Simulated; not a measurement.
Single-point calculation of C₂H₉SbSi

C₂H₉SbSi, SMILES C[CH2][SbH][SiH3], set up with RKS wB97X-D/ANO-RCC-VTZP.

The geometry comes from this level: PBE0-D4/def2-TZVP.

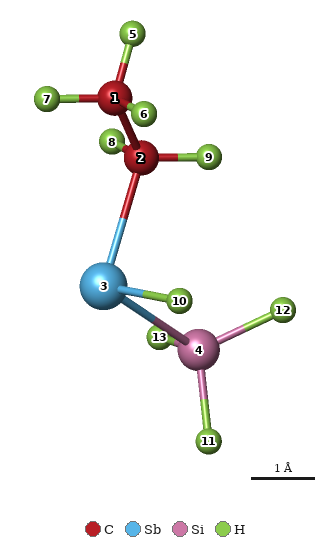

Fig. 1: The structure (ball-and-stick view, seen at an oblique angle; atoms are numbered from 1 in the order of the input). Sticks mark near contacts. Bond lengths as drawn: C–C 1.52 Å, C–H 1.09 Å, C–Sb 2.18 Å, H–Sb 1.71 Å, H–Si 1.49 Å and Sb–Si 2.57 Å.

### What the run reported

- outcome: refused by the program
- hardware: 4 threads of Arm Neoverse V2, 23 GiB of memory available, shared host

The input was spoiled on purpose: method. The program refused the input: “YAML parse error: error: line 19 column 19: hamiltonian.xc: no functional is named "wB97X-D" …”

### Input
```yaml
crystal:
  periodic: [false, false, false]
  atoms:
    - {symbol: C, position_ang: [-0.524394, 2.248866, 0.158207]}
    - {symbol: C, position_ang: [-0.525428, 0.744698, 0.363194]}
    - {symbol: Sb, position_ang: [1.455407, -0.117756, 0.069119]}
    - {symbol: Si, position_ang: [0.588521, -2.532735, -0.070342]}
    - {symbol: H, position_ang: [-1.518030, 2.671290, 0.337610]}
    - {symbol: H, position_ang: [-0.235988, 2.514257, -0.862056]}
    - {symbol: H, position_ang: [0.171663, 2.749257, 0.836455]}
    - {symbol: H, position_ang: [-0.818503, 0.484475, 1.383076]}
    - {symbol: H, position_ang: [-1.217574, 0.247218, -0.317171]}
    - {symbol: H, position_ang: [1.390888, 0.025444, -1.636425]}
    - {symbol: H, position_ang: [1.627817, -3.422488, -0.654082]}
    - {symbol: H, position_ang: [-0.647624, -2.629393, -0.894202]}
    - {symbol: H, position_ang: [0.273643, -3.017834, 1.301316]}
basis:
  gaussian: {orbitals: ANO-RCC-VTZP}
hamiltonian: {xc: {name: wB97X-D}}
output: {forces: true}
```

Run as:
```bash
dft run in.yaml --threads 4 --pin off --events-out ev --progress --plain --max-ram 10444MiB
```

### The program's output
```
Error: YAML parse error: error: line 19 column 19: hamiltonian.xc: no functional is named "wB97X-D"; the names, which are not case-sensitive, are SVWN5, SPW92, PBE, PBE0, PBEsol, revPBE, revPBE0, RPBE, rPW86-PBE, HSE06, wPBEh, LC-wPBE, HISS, HF, BLYP, B3LYP, B3LYP5, BHLYP, CAM-B3LYP, r2SCAN, r2SCANh, r2SCAN0, r2SCAN50, B97, wB97, wB97X, wB97X-V, B97M-V, wB97M-V, B2PLYP, B2GP-PLYP, PBE0-DH, PBE-QIDH
  --> <input>:19:19
   |
17 | basis:
18 |   gaussian: {orbitals: ANO-RCC-VTZP}
19 | hamiltonian: {xc: {name: wB97X-D}}
   |                   ^ hamiltonian.xc: no functional is named "wB97X-D"; the names, which are not case-sensitive, are SVWN5, SPW92, PBE, PBE0, PBEsol, revPBE, revPBE0, RPBE, rPW86-PBE, HSE06, wPBEh, LC-wPBE, HISS, HF, BLYP, B3LYP, B3LYP5, BHLYP, CAM-B3LYP, r2SCAN, r2SCANh, r2SCAN0, r2SCAN50, B97, wB97, wB97X, wB97X-V, B97M-V, wB97M-V, B2PLYP, B2GP-PLYP, PBE0-DH, PBE-QIDH
20 | output: {forces: true}
   |
```

Run time: the run behind this (13 atoms in its input) lasted 0.05 s of wall time on 4 threads of Arm Neoverse V2. The machine was shared, so the time is rough. The program was a development build.
